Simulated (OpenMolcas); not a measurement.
Run report: BNH$_{3}$, single-point calculation

System: BNH$_{3}$, multiplicity 2.
Method: NEVPT2/STO-3G (OpenMolcas 26.06).

The geometry comes from this level: GFN2-xTB.

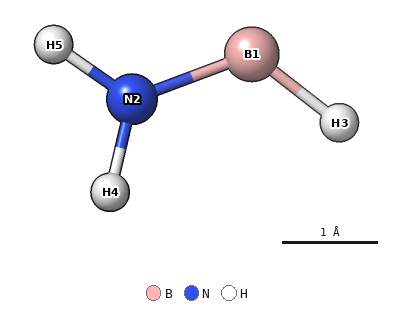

**Figure 1.** The structure (ball-and-stick view, seen at a tilt; atoms are numbered from 1 in the order of the input). Bond lengths as drawn: B–H 1.17 Å, B–N 1.37 Å and H–N 1.01 to 1.02 Å.

**Input**
```
&gateway
baslib = $CurrDir
basisset
B.STO-3G....
B1 0.705780 -0.341620 0.539950 angstrom
End of Basis
basisset
N.STO-3G....
N2 -0.168710 0.403420 -0.210620 angstrom
End of Basis
basisset
H.STO-3G....
H3 0.536730 -1.486940 0.723750 angstrom
H4 -1.006670 0.036070 -0.653090 angstrom
H5 -0.067120 1.389060 -0.399980 angstrom
End of Basis
&seward
&rasscf
fileorb = $CurrDir/step2.RasOrb
spin = 2
nactel = 3 0 0
inactive = 6
ras2 = 3
orblisting = Nothing
&caspt2
sc-nevpt2
frozen = 2
```

Command:
```bash
export MOLCAS_MEM=1860
pymolcas step4.inp > step4.log
```

**What the program printed**
```
--- Start Module: gateway ---

                                              &GATEWAY

                       available to each process: 1.9 GB of memory, 1 thread

 Basis Set     1 Label: B.STO-3G....
 Basis set is read from library:.
 basistype.tbl is not found

 Basis Set     2 Label: N.STO-3G....
 Basis set is read from library:.
 basistype.tbl is not found

 Basis Set     3 Label: H.STO-3G....
 Basis set is read from library:.
 basistype.tbl is not found

++    Symmetry information:
      ---------------------

                    Character Table for C1

                             E
                    a        1  x, y, xy, Rz, z, xz, Ry, yz, Rx, I
--

++    Basis set information:
      ----------------------

      Basis set label: B.STO-3G.........

      Electronic valence basis set:
      ------------------
      Associated Effective Charge   5.000000 au
      Associated Actual Charge      5.000000 au
      Nuclear Model: Point charge

      Shell  nPrim  nBasis  Cartesian Spherical Contaminant
         s       6       2        X
         p       3       1        X

      Basis set label: N.STO-3G.........

      Electronic valence basis set:
      ------------------
      Associated Effective Charge   7.000000 au
      Associated Actual Charge      7.000000 au
      Nuclear Model: Point charge

      Shell  nPrim  nBasis  Cartesian Spherical Contaminant
         s       6       2        X
         p       3       1        X

      Basis set label: H.STO-3G.........

      Electronic valence basis set:
      ------------------
      Associated Effective Charge   1.000000 au
      Associated Actual Charge      1.000000 au
      Nuclear Model: Point charge

      Shell  nPrim  nBasis  Cartesian Spherical Contaminant
         s       3       1        X
--

++    Molecular structure info:
      -------------------------

                    ************************************************
                    **** Cartesian Coordinates / bohr, angstrom ****
                    ************************************************

     Center  Label                x              y              z                     x              y              z
        1      B1               1.333731      -0.645568       1.020358              0.705780      -0.341620       0.539950
        2      N2              -0.318816       0.762353      -0.398014             -0.168710       0.403420      -0.210620
        3      H3               1.014273      -2.809909       1.367689              0.536730      -1.486940       0.723750
        4      H4              -1.902331       0.068162      -1.234161             -1.006670       0.036070      -0.653090
        5      H5              -0.126838       2.624943      -0.755853             -0.067120       1.389060      -0.399980

                    ***************************************
                    *    InterNuclear Distances / bohr    *
                    ***************************************

               1 B1            2 N2            3 H3            4 H4            5 H5
    1 B1       0.000000
    2 N2       2.593247        0.000000
    3 H3       2.215190        4.201892        0.000000
    4 H4       4.008037        1.920563        4.853813        0.000000
    5 H5       3.998053        1.906343        5.945518        3.149330        0.000000

                    *******************************************
                    *    InterNuclear Distances / angstrom    *
                    *******************************************

               1 B1            2 N2            3 H3            4 H4            5 H5
    1 B1       0.000000
    2 N2       1.372287        0.000000
    3 H3       1.172228        2.223545        0.000000
    4 H4       2.120962        1.016318        2.568527        0.000000
    5 H5       2.115679        1.008793        3.146233        1.666554        0.000000

                    **************************************
                    *    Valence Bond Angles / degree    *
                    **************************************
                          Atom centers                 Phi
                      2 N2       1 B1       3 H3       121.62
                      1 B1       2 N2       4 H4       124.56
                      1 B1       2 N2       5 H5       124.68
                      4 H4       2 N2       5 H5       110.76

           ***************************************************************
           *              Valence Dihedral Angles / degree               *
           ***************************************************************
                    Atom centers                       Phi1     Phi2     Theta
           3 H3       1 B1       2 N2       4 H4        121.62   124.56     0.05
           3 H3       1 B1       2 N2       5 H5        121.62   124.68  -179.83
--

            Nuclear Potential Energy             27.92621476 au

--- Stop Module: gateway /rc=_RC_ALL_IS_WELL_ ---

--- Start Module: seward ---

                                              &SEWARD

                       available to each process: 1.9 GB of memory, 1 thread

               SEWARD will generate:
                  Multipole Moment integrals up to order  2
                  Kinetic Energy integrals
                  Nuclear Attraction integrals (point charge)
                  One-Electron Hamiltonian integrals
                  Velocity integrals
                  Orbital angular momentum around (  0.3280   0.1231   0.1795 )
                  Velocity quadrupole around (  0.3280   0.1231   0.1795 )
                  Two-Electron Repulsion integrals

                   Integrals are discarded if absolute value <: 1.00E-14
                   Integral cutoff threshold is set to       <: 1.00E-16

            Nuclear Potential Energy             27.92621476 au

      Basis set specifications :
      Symmetry species         a
      Basis functions           13

--- Stop Module: seward /rc=_RC_ALL_IS_WELL_ ---

--- Start Module: rasscf ---

                                              &RASSCF

                       available to each process: 1.9 GB of memory, 1 thread

      Header of the ONEINT file:
      --------------------------

      OrdInt status: non-squared

      Cartesian coordinates in angstrom:
      -----------------------------------------------------
      No.  Label        X            Y            Z
      -----------------------------------------------------
       1   B1         0.70578000  -0.34162000   0.53995000
       2   N2        -0.16871000   0.40342000  -0.21062000
       3   H3         0.53673000  -1.48694000   0.72375000
       4   H4        -1.00667000   0.03607000  -0.65309000
       5   H5        -0.06712000   1.38906000  -0.39998000
      -----------------------------------------------------
      Nuclear repulsion energy =   27.92621476

++    Wave function specifications:
      -----------------------------

      Number of closed shell electrons          12
      Number of electrons in active shells       3
      Max number of holes in RAS1 space          0
      Max nr of electrons in RAS3 space          0
      Number of inactive orbitals                6
      Number of active orbitals                  3
      Number of secondary orbitals               4
      Spin quantum number                      0.5
      State symmetry                             1
--

++    Orbital specifications:
      -----------------------

      Symmetry species                           1
                                                 a
      Frozen orbitals                            0
      Inactive orbitals                          6
      Active orbitals                            3
      RAS1 orbitals                              0
      RAS2 orbitals                              3
      RAS3 orbitals                              0
      Secondary orbitals                         4
      Deleted orbitals                           0
      Number of basis functions                 13
--

++    CI expansion specifications:
      ----------------------------

      Number of CSFs                             8
      Number of determinants                     9
      Number of root(s) required                 1
      Root chosen for geometry opt.              1
      CI root used                               1

      highest root included in the CI            1
      max. size of the explicit Hamiltonian      8
--

++    Optimization specifications:
      ----------------------------

      RASSCF algorithm: Conventional
      Maximum number of macro iterations       200
      Maximum number of SX iterations          100
      Threshold for RASSCF energy            1.000E-08
      Threshold for max MO rotation          1.000E-01
      Threshold for max BLB element          1.000E-04
      Level shift parameter                  5.000E-01
      Make Quasi-Newton update
--

      The MO-coefficients are taken from the file:
      step2.RasOrb
      Title: RASSCF average (pseudo-natural) orbitals

      Total molecular charge    0.00

      ************************************************************************************************************************
      *                                            Wave function control section                                             *
      ************************************************************************************************************************

                                         RASSCF iterations: Energy and convergence statistics
                                         ----------------------------------------------------

          iter iter root      energy       change     param      element    value   shift minimum  type update hh:mm:ss
 Nr of preliminary CI iterations:   1
        1   1    3    1   -79.81139877    0.00E+00   6.08E-05    3   9 1  3.26E-06   0.00   0.00    SX    NO    0:00:00
        2   1    3    1   -79.81139877   -9.46E-10  -6.42E-05    3   9 1  3.46E-06   0.00   0.00    SX    NO    0:00:00
        3   1    3    1   -79.81139877   -1.07E-09   6.77E-05    3   9 1  3.65E-06   0.00   0.00    SX    NO    0:00:00
        4   1    3    1   -79.81139877   -1.21E-09   7.15E-05    3   9 1  3.84E-06   0.00   0.00    SX    NO    0:00:00
      Convergence after  4 iterations
        5   1    3    1   -79.81139877   -1.37E-09   7.15E-05    3   9 1  4.05E-06   0.00   0.00    SX    NO    0:00:00

      ************************************************************************************************************************
                                                      Wave function printout:
                       occupation of active orbitals, and spin coupling of open shells (u,d: Spin up or down)
      ************************************************************************************************************************

      Note: transformation to natural orbitals
      has been made, which may change the order of the CSFs.

      printout of CI-coefficients larger than  0.05 for root  1
      energy=     -79.811399
      conf/sym  111     Coeff  Weight
             1  2u0   0.99361 0.98726
             4  udu  -0.05557 0.00309
             8  0u2   0.09288 0.00863

      Natural orbitals and occupation numbers for root  1
      sym 1:   1.978630   1.000000   0.021370

      ************************************************************************************************************************
      *                                                    Final results                                                     *
      ************************************************************************************************************************

++    Final optimization conditions:
      ------------------------------

      Average CI energy                             -79.81139877
      RASSCF energy for state  1                    -79.81139877
      Super-CI energy                                -0.00000000
      RASSCF energy change                           -0.00000000
      Max change in MO coefficients              -1.318E-04
      Max non-diagonal density matrix element     7.150E-05
      Maximum BLB matrix element                  4.051E-06
      (orbital pair   3,   9 in symmetry   1)
      Norm of electronic gradient            8.987E-06
--

      Final state energy(ies):
      ------------------------

::    RASSCF root number  1 Total energy:    -79.81139877
      Von Neumann Entropy (Root   1) =  0.58530

      Mulliken population analysis for root number:  1
      -----------------------------------------------

++    Molecular charges:
      ------------------

      Mulliken charges per centre
      ---------------------------

                B1      N2      H3      H4      H5
      Total    4.8143  7.4661  1.1019  0.8089  0.8088

      N-E      0.1857 -0.4661 -0.1019  0.1911  0.1912

      Total electronic charge=   15.000000

      Total            charge=   -0.000000
--

      Expectation values of various properties for root number:  1
      -----------------------------------------------------------

++    Molecular properties:
      ---------------------

      Charge (e):
                      =   -0.0000
      Dipole Moment (debye):
      Origin of the operator (angstrom)=    0.1736    0.0651    0.0950
                   X= -1.0383E+00               Y=  1.3012E+00               Z= -9.9948E-01           Total=  1.9417E+00
      Quadrupole Moment (debye*angstrom):
      Origin of the operator (angstrom)=    0.1736    0.0651    0.0950
                  XX= -1.1076E+01              XY=  3.4089E-01              XZ=  4.2185E-01              YY= -1.1524E+01
                  YZ=  1.2446E-01              ZZ= -1.1629E+01
      In traceless form (debye*angstrom)
                  XX=  5.0033E-01              XY=  5.1133E-01              XZ=  6.3277E-01              YY= -1.7127E-01
                  YZ=  1.8669E-01              ZZ= -3.2905E-01
--

      Mulliken spin population analysis for root number:  1
      ---------------------------------------------------

++    Molecular charges:
      ------------------

      Mulliken spin population per centre
      ---------------------------

                B1      N2      H3      H4      H5
      Total    1.0003 -0.0370  0.0156  0.0166  0.0045

      Total electronic spin=    1.000000
--

      Average orbitals are written to the RASORB file
      Natural orbitals for root   1 are written to the RASORB.1 file
      Spin density orbitals for root   1 are written to the SPDORB.1 file

--- Stop Module: rasscf /rc=_RC_ALL_IS_WELL_ ---

--- Start Module: caspt2 ---

                                              &CASPT2

                       available to each process: 1.9 GB of memory, 1 thread

 ###############################################################################
 ###    WARNING: User changed nr of frozen orbitals.                         ###
 ###############################################################################

++    Wave function specifications:
      -----------------------------

      Number of closed shell electrons           8
      Number of electrons in active shells       3
      Max number of holes in RAS1 space          0
      Max number of electrons in RAS3 space      0
      Number of inactive orbitals                4
      Number of active orbitals                  3
      Number of secondary orbitals               4
      Spin quantum number                      0.5
      State symmetry                             1
      Number of CSFs                             8
      Number of CASSCF root(s) available         1
      NEVPT2 state passed to geometry opt.       1
      A file JOBMIX will be created
      This is a CASSCF or RASSCF reference function
--

++    Orbital specifications:
      -----------------------

      Symmetry species                           1
                                                 a
      Frozen orbitals                            2
      Inactive orbitals                          4
      Active orbitals                            3
      Secondary orbitals                         4
      Deleted orbitals                           0
      Number of basis functions                 13
--

++    NEVPT2 specifications:
      ----------------------

      Type of calculation                        SS-NEVPT2
      Internal contraction for energies          partially and strongly contracted
                                                 (PC-NEVPT2 and SC-NEVPT2)
      Denominator threshold for SC-NEVPT2        1.00E-09
      Fock operator                              state-specific
      0th-order Hamiltonian                      DYALL
      IPEA shift                                 0.00
      Real shift                                 0.00
      Imaginary shift                            0.00
      The input orbitals will be transformed to quasi-canonical
--

--------------------------------------------------------------------------------
 Estimated memory requirements:
  POLY3 :                   250248
  RHS:                      250989
  SIGMA :                   251152
  PRPCTL:                        0
 Available workspace:    232490996

++ NEVPT2 computation for group   1

********************************************************************************
 Multi-State initialization phase begins for group   1
--------------------------------------------------------------------------------
********************************************************************************
 Compute H0 matrices for state    1
--------------------------------------------------------------------------------
--------------------------------------------------------------------------------
 H0 matrices have been computed.

********************************************************************************
  NEVPT2 EQUATION SOLUTION
--------------------------------------------------------------------------------

  Total nr of NEVPT2 parameters:
   Before reduction:        1180
   After  reduction:         954

 Variance of |WF0>:       0.1897533247
-----------------------------------------------------------------------------------------------------------------------------

  FINAL PC-NEVPT2 RESULT:

      Reference energy:         -79.8113987742
      E2 (Non-variational):      -0.0744720251
      E2 (Variational):          -0.0744720251
      Total energy:             -79.8858707993
      Residual norm:              0.0000000000
      Reference weight:           0.97005

      Contributions to the PC-NEVPT2 correlation energy
      Active & Virtual Only:         -0.0016763467
      One Inactive Excited:          -0.0244070230
      Two Inactive Excited:          -0.0483886555

  FINAL SC-NEVPT2 RESULT:

      Reference energy:         -79.8113987742
      E2 (Non-variational):      -0.0743585409
      E2 (Variational):          -0.0743585409
      Total energy:             -79.8857573151
      Residual norm:              0.0000000000
      Reference weight:           0.97024

      Contributions to the SC-NEVPT2 correlation energy
      Active & Virtual only:         -0.0016699705
      One Inactive Excited:          -0.0242999149
      Two Inactive Excited:          -0.0483886555

   (Skip denominator check etc. with SC-NEVPT2 wavefunction)

   (Skipping property calculation,
    use PROP keyword to activate)
--

  Total SC-NEVPT2 energies:
::    SC-NEVPT2 Root  1     Total energy:    -79.88575732

  A NEW JOBIPH FILE NAMED 'JOBMIX' IS PREPARED.
********************************************************************************
--- Stop Module: caspt2 /rc=_RC_ALL_IS_WELL_ ---

.##################.
.# Happy landing! #.
.##################.

    Timing: Wall=1.45 User=1.09 System=0.35
```

**Summary**

```csv
quantity,value
outcome,converged
total energy,−79.885757 hartree
basis functions,13
hardware,"1 thread of Arm Neoverse V1, 24 GiB of memory available, shared host"
wall time,1.7 s
peak memory,0.37 GiB
```
